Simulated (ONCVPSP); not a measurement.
## Pseudopotential generation for Re

- system: rhenium (Re, Z = 75), core [Kr] 4d10 4f14, reference valence 5s2 5p6 5d5 6s2, valence charge 15.
- method: ONCV potential, LDA (Perdew-Wang 92), scalar-relativistic, made with ONCVPSP 4.0.1

### Input file
```
# ATOM AND REFERENCE CONFIGURATION
# atsym  z   nc   nv     iexc    psfile
  Re 75.00   10    4  -001012      upf
#
#   n    l    f
    1    0    2.00
    2    0    2.00
    2    1    6.00
    3    0    2.00
    3    1    6.00
    3    2   10.00
    4    0    2.00
    4    1    6.00
    4    2   10.00
    4    3   14.00
    5    0    2.00
    5    1    6.00
    5    2    5.00
    6    0    2.00
#
# PSEUDOPOTENTIAL AND OPTIMIZATION
# lmax
    2
#
#   l,   rc,      ep,       ncon, nbas, qcut
    0    0.45    0.00    5    9   23.40
    1    1.30    0.00    4    8    7.50
    2    1.55    0.00    3    6    6.70
#
# LOCAL POTENTIAL
# lloc, lpopt,  rc(5),   dvloc0
    4    1    0.40    3.00
#
# VANDERBILT-KLEINMAN-BYLANDER PROJECTORs
# l, nproj, debl
    0    2    3.30
    1    2    0.60
    2    2    0.70
#
# MODEL CORE CHARGE
# icmod, fcfact, rcfact
    3    4.75    1.40
#
# LOG DERIVATIVE ANALYSIS
# epsh1, epsh2, depsh
   -5.00    5.00    0.04
#
# OUTPUT GRID
# rlmax, drl
    6.00    0.01
#
# TEST CONFIGURATIONS
# ncnf
    4
# nvcnf
#   n    l    f
    4
    5    0    2.00
    5    1    6.00
    5    2    5.00
    6    0    1.00
#
    4
    5    0    2.00
    5    1    6.00
    5    2    5.00
    6    0    0.00
#
    4
    5    0    2.00
    5    1    6.00
    5    2    4.00
    6    0    0.00
#
    4
    5    0    1.00
    5    1    6.00
    5    2    5.00
    6    0    2.00
#
```

Run as:
```bash
oncvpsp.x < Re.dat > Re.out
```

### Output (extracts)
```
ONCVPSP  (Optimized Norm-Conservinng Vanderbilt PSeudopotential)
scalar-relativistic version 4.0.1

#   n    l    f        energy (Ha)
    1    0    2.00    -2.6315399E+03
    2    0    2.00    -4.5630291E+02
    2    1    6.00    -3.9834090E+02
    3    0    2.00    -1.0562502E+02
    3    1    6.00    -8.8537637E+01
    3    2   10.00    -6.9139368E+01
    4    0    2.00    -2.2017521E+01
    4    1    6.00    -1.6410783E+01
    4    2   10.00    -9.3774643E+00
    4    3   14.00    -1.5652991E+00
    5    0    2.00    -3.1423673E+00
    5    1    6.00    -1.7349986E+00
    5    2    5.00    -2.0471244E-01
    6    0    2.00    -2.2617256E-01

Reference configufation results
  iterations    27
  all-electron total energy (Ha)   -1.66826024D+04

Begin loop to  construct optimized pseudo wave functions
and semi-local pseudopoentials for all angular momenta

Calculating optimized projector #   1

 for l=   0

    Fraction of norm inside rc  0.074436
    Optimizing pswf for qcut=  23.44 a_B^-1,  ecut= 274.69 Ha
    Residual kinetic energy error=  7.08D-05 Ha
 ERROR pspot:  first pseudo wave function has node,          program will stop
 ERROR pspot: try changing psp parameters for this l
```

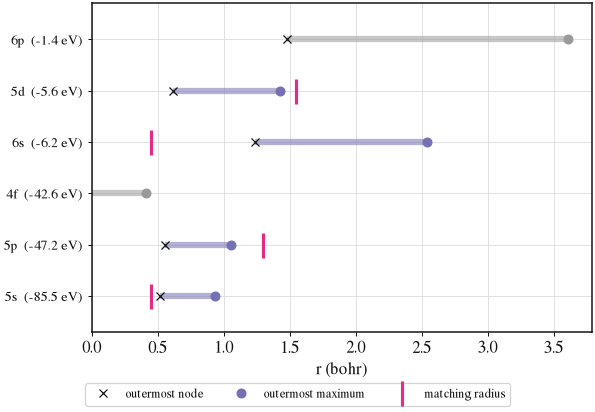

**Figure 1.** Outer shells of the all-electron reference atom: each bar runs from the outermost node (or the nucleus) to the outermost maximum of u(r); the tick is the radius chosen for the pseudo-wave. Shells without a tick have no pseudo-wave of their own. Levels, nodes and maxima are from ld1.x, scalar-relativistic.

- Radii against the shells: 5s: 0.45 bohr, inside the outermost node; 5p: 1.30 bohr, outside the maximum; 6s: 0.45 bohr, inside the outermost node; 5d: 1.55 bohr, outside the maximum.

### What the run reported

```tsv
quantity	value
outcome	ended with an error
hardware	1 CPU thread, shared host
wall time	0.56 s
```

### Diagnosis

The generator stopped with the message “ERROR pspot: first pseudo wave function has node, program will stop”. In words: the optimised pseudo-wave of the first projector has a node, so the radial equation cannot be inverted for a potential. The 5s radius (0.450 bohr) lies inside the outermost all-electron node (0.520 bohr). It was at work on the s channel when it stopped.
